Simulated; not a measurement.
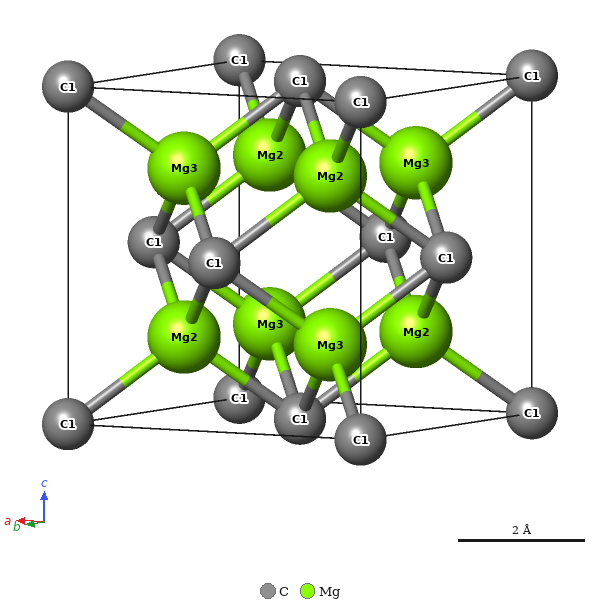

The structure as given in the input (ball-and-stick view of the cell 4 times as large as that of the calculation, set on its symmetry axes, seen at an oblique angle; atoms are numbered from 1 in the order of the input). Near neighbours in the crystal (not all of them lie inside the picture): C has 8 Mg at 2.35 Å; Mg has 4 C at 2.35 Å.

# Mg₂C: Wannier-function calculation

- system: Mg₂C (Fm-3m, 3 atoms in the cell)
- method: maximally localised Wannier functions of r2SCAN bands, plane waves, PAW

The structure was built on a prototype by a generator. The run did not end well. The geometry comes from this level: r2SCAN. It belongs to a series of runs on one base structure; here: all s p, disentangled. Figures and captions count atoms from 1; the log counts them from 0 in places.

### The input
```yaml
crystal:
  lattice:
    - [0.0, 2.7109426181, 2.7109426181]
    - [2.7109426181, 0.0, 2.7109426181]
    - [2.7109426181, 2.7109426181, 0.0]
  atoms:
    - { symbol: C, position: [0.0, 0.0, 0.0] }
    - { symbol: Mg, position: [0.25, 0.25, 0.25] }
    - { symbol: Mg, position: [0.75, 0.75, 0.75] }
kpoints:
  mp_grid: { grid: [6, 6, 6] }
  band_path:
    path:
      - [[0.0, 0.0, 0.0], [0.5, 6.695922940513e-35, 0.5], [0.625, 0.25, 0.625]]
      - [[0.375, 0.375, 0.75], [0.0, 0.0, 0.0], [0.5, 0.5, 0.5], [0.5, 0.25, 0.75], [0.5, 6.695922940513e-35, 0.5]]
    npoints: 10
hamiltonian:
  xc: r2scan
scf:
  occupations: { method: fixed }
  n_extra_bands: 12
output:
  forces: false
  stress: false
  eigenvalues: true
  wannier:
    kmesh: [6, 6, 6]
    projections:
      - { species: C, l: s, shell: 2 }
      - { species: C, l: p, shell: 2 }
      - { species: Mg, l: s, shell: 3 }
      - { species: Mg, l: p, shell: 3 }
    minimise: true
    write_hr: true
    conv_tol: 1.0e-08
    max_iter: 3000
    disentanglement: { window: [-18.37, 24.74], frozen_window: [-0.37, 10.24] }
```

Run on 4 threads of Arm Neoverse N1, 98 GiB of memory available, shared host.

Launch command:
```bash
dft run input.yaml --threads 4 --pin off --max-ram 3686MiB --backend cpu --events-out ev --progress --plain --runs-dir out
```

### The program's output
```
Mg: the file doesn't list 3p, so it is added from the neutral free atom; the dataset's partial waves leave at most 1.8e-2 of an orbital's norm unspanned inside its sphere
scf.n_extra_bands = 12 over 12 filled bands (N_el = 24.0): the run solves 24 bands
Engine: dft, aarch64-unknown-linux-gnu
Pseudopotentials: kind: paw
Pseudopotential: C, paw, valence charge 4, recommended cutoff 500 eV (meta_gga), C.paw
Pseudopotential: Mg, paw, valence charge 10, recommended cutoff 500 eV (meta_gga), Mg.paw
Functional definition: r2SCAN
  parameter k0 = 0.174
  parameter k1 = 0.065
  parameter a1 = 4.9479
  exchange = r2scan_x(k0 = k0, k1 = k1, a1 = a1)
  correlation = r2scan_c
Crystal: 3 atoms, lattice volume = 39.847 Å³
Basis set: ecut = 500 eV, 965 PW (Γ), exchange–correlation on 120×120×120 points (64 copies of the dense FFT grid, shifted against one another)
Bands: 24, of which v1, the nominal top of the filled ones, is band 12 counted from 1 (11 counted from 0)
Symmetry: 48 space group operations
Space group: Fm-3m (ITA 225), of the structure as read, at distance tolerance 3.4e-5 Å
k-points: 16 of 216
Non-local potential: C, projectors of the file, l = 0: 2, l = 1: 2, l = 2: 1
Non-local potential: Mg, projectors of the file, l = 0: 3, l = 1: 2, l = 2: 1
PAW form: soft (Blöchl's): semilocal exchange-correlation on the pseudo side does not see the compensation charge
PAW frozen core: C, regenerated for the run's functional (the file was generated under x = pbe(κ = 0.804, μ = 0.2195149727645171), c = pbe(β = 0.06672455060314922))
PAW frozen core: Mg, regenerated for the run's functional (the file was generated under x = pbe(κ = 0.804, μ = 0.2195149727645171), c = pbe(β = 0.06672455060314922))
PAW one-centre angular grid: C, 302 points (default); XC on 239 of its mesh's 2573 points in the sphere
PAW one-centre angular grid: Mg, 302 points (default); XC on 224 Gauss nodes
Initial density: superposition of atomic densities (neutral atoms: chi_scale 0, normalization atom), corrected by the library's trained network
Initial wavefunctions: pseudopotential atomic-orbital guess
Functional: x = r2scan, c = r2scan; τ floored in thin density (d = 2e-4 eV/Å³)
SCF iter   1: F=—  HF=-4103.923661 eV  |F-HF|=—  |Δ(HF+E_count)|=         —  Δρ=8.35e-3  dr2=1.01e-2  dr2_τ=7.49e-2  ethr=1.77e-3  ⟨swp⟩=4.6  Hψ=1557  notcnv=0  defer=143
preconditioner: auto → none  [insulator: Δε(μ)=1.014 eV  Ē_g=16.723 eV  n_scr=14 (ndim 8)  ℏωp=16.6 eV  f_vac=0.000  ε∞_Penn≈2.0]
SCF iter   2: F=—  HF=-4103.991378 eV  |F-HF|=—  |Δ(HF+E_count)|=   6.77e-2  Δρ=3.44e-3  dr2=3.92e-3  dr2_τ=9.35e-5  ethr=4.20e-5  ⟨swp⟩=2.2  Hψ=744  notcnv=0  defer=156
SCF iter   3: F=—  HF=-4103.992738 eV  |F-HF|=—  |Δ(HF+E_count)|=   1.36e-3  Δρ=1.97e-3  dr2=1.62e-3  dr2_τ=1.51e-4  ethr=1.63e-5  ⟨swp⟩=2.4  Hψ=408  notcnv=0  defer=156
SCF iter   4: F=—  HF=-4103.992366 eV  |F-HF|=—  |Δ(HF+E_count)|=   3.72e-4  Δρ=4.00e-4  dr2=6.11e-5  dr2_τ=1.02e-5  ethr=6.75e-6  ⟨swp⟩=2.0  Hψ=392  notcnv=0  defer=156
SCF iter   5: F=—  HF=-4103.992392 eV  |F-HF|=—  |Δ(HF+E_count)|=   2.64e-5  Δρ=7.62e-5  dr2=1.80e-6  dr2_τ=2.99e-8  ethr=2.55e-7  ⟨swp⟩=2.0  Hψ=366  notcnv=0  defer=82
SCF iter   6: F=—  HF=-4103.992395 eV  |F-HF|=—  |Δ(HF+E_count)|=   3.06e-6  Δρ=1.69e-5  dr2=1.48e-7  dr2_τ=5.53e-9  ethr=7.51e-9  ⟨swp⟩=2.0  Hψ=366  notcnv=0  defer=117
SCF iter   7: F=-4103.992395 eV  HF=-4103.992395 eV  |F-HF|=7.95e-10  |Δ(HF+E_count)|=   2.31e-8  Δρ=1.59e-6  dr2=1.84e-9  dr2_τ=8.96e-11  ethr=4.17e-10  ⟨swp⟩=7.1  Hψ=1640  notcnv=0
SCF 1 converged in 7 iterations: F = -4103.992395 eV  dr2 = 1.84e-9
  greatest PAW one-centre occupation: 1.000 electrons in one spin orbital (limit 2), on the Mg atom at site 2 (counted from 0), in its partial waves of l = 0
```

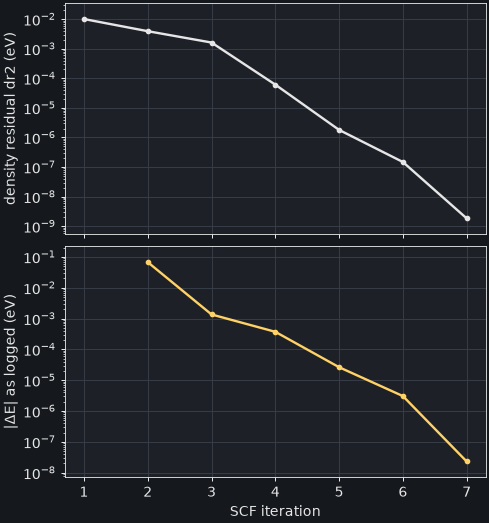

Convergence of the self-consistent field: density residual dr2 and size of the energy change against the SCF iteration. The residual falls at every step. The field converged; the run failed or was cut off later.

```
NSCF: frozen V_eff on 62 k-points
NSCF: frozen V_eff on 19 k-points
the Wannier pass solved 19 of the 216 points of its mesh, and has the states at the others by symmetry: states obtained by the crystal's operations at points that were solved too leave a residual of 3.08e-13 eV (read by the count's bands and the next), within 4.17e-6 eV
NSCF: frozen V_eff on 19 k-points
the Wannier pass solved 19 of the 216 points of its mesh, and has the states at the others by symmetry: states obtained by the crystal's operations at points that were solved too leave a residual of 5.10e-13 eV (read by the count's bands and the next), within 4.17e-6 eV
SCF converged after 7 iterations
Free energy (F): -4103.992395 eV
Harris-Foulkes:  -4103.992395 eV  (|F-HF|=7.95e-10)
Internal energy: -4103.992395 eV  (E = F + TS)
E sigma→0 (E₀):  -4103.992395 eV
Fermi energy:    7.627235 eV
--- Per-component energies (eV) ---
  E_band       = -670.040847
  E_kinetic    = 238.483134
  E_local      = -3081.705364  (includes V_loc(G=0)·N_el)
  E_nonlocal   = 216.705803
  E_hartree    = 1091.254672
  E_xc         = -102.697828
  E_vxc        = -145.272306  (∫ρ·V_xc dr)
  E_paw        = -691.077375  (= ΣΔE_a)
  E_vpaw       = -89.243477  (= ΣTr[D̂ρ^β])
  E_aug_tail   = 0.000001  (compensation charges beyond the density's cutoff)
  E_vtau       = 8.482383  (kinetic-family band-sum trace: ∫τ·v_τ [+ j·A + Jᵃ·Aᵃ] dr)
  E_ewald      = -1774.878247
  E_core_change = -0.077190  (= ΣΔE_core)
  E_smearing   = -0.000000  (= −TS)
  E_closure    = -0.000000  (closes the sum)
  Σ components = -4103.992395   (vs F -4103.992395, Δ=0.00e0)
--- Band table (eV; the first three rows and the last of 16) ---
  k-point 0: bands = ["-69.8673", "-69.8408", "-34.9985", "-34.9985", "-34.9985", "-34.9242", "-34.9242", "-34.9242", "-3.6636", "7.6272", "7.6272", "7.6272", "9.5845", "14.8480", "14.8480", "14.8480", "17.8225", "17.8225", "19.1555", "19.1555", "19.1555", "23.5116", "24.9891", "30.7508"]
  k-point 1: bands = ["-69.8655", "-69.8426", "-34.9948", "-34.9938", "-34.9938", "-34.9305", "-34.9294", "-34.9294", "-3.3693", "5.9322", "7.5045", "7.5045", "10.8291", "14.6998", "15.0209", "15.0209", "16.6842", "16.6842", "18.6627", "21.5662", "21.5662", "24.7632", "26.6937", "29.2263"]
  k-point 2: bands = ["-69.8606", "-69.8474", "-34.9837", "-34.9806", "-34.9806", "-34.9467", "-34.9434", "-34.9434", "-2.6352", "3.8201", "7.2923", "7.2923", "11.5723", "14.1792", "14.1792", "14.4670", "18.1007", "18.1007", "19.0256", "23.8343", "23.8343", "26.1335", "27.9914", "28.1936"]
  k-point 15: bands = ["-69.8560", "-69.8517", "-35.0221", "-35.0149", "-34.9875", "-34.9393", "-34.9131", "-34.9089", "-1.6185", "4.0041", "5.1956", "5.3617", "10.4814", "13.9589", "15.3811", "16.5885", "18.2852", "19.7509", "23.3040", "24.9377", "25.2641", "27.4603", "27.5896", "27.8447"]
Error: output.wannier: at mesh point 21 (counted from 0) output.wannier.disentanglement.window holds 11 states for 12 functions, beside 0 of inner shells that are left out. Raise the window's top, and output.wannier.disentanglement.top_band where it is typed. No Wannier file is written
```

### What the run reported

- outcome: ended with an error
- space group (tolerance 0.01 Å): Fm-3m (225)
- electrons treated: 24
- free energy: −4103.9924 eV
- Fermi energy: 7.627 eV
- gap on the k-point mesh: 1.11 eV
- wall time: 5.2 s (CPU time 18 s)
- peak memory: 0.47 GiB

### What went wrong

The run ended with an error: “output.wannier: at mesh point 21 (counted from 0) output.wannier.disentanglement.window holds 11 states for 12 functions, beside 0 of inner shells that are left out. Raise the window's top, and output.wannier.disentanglement.top_band where it is typed. No Wannier file is written” Warnings of the run: an analysis step after the SCF failed.
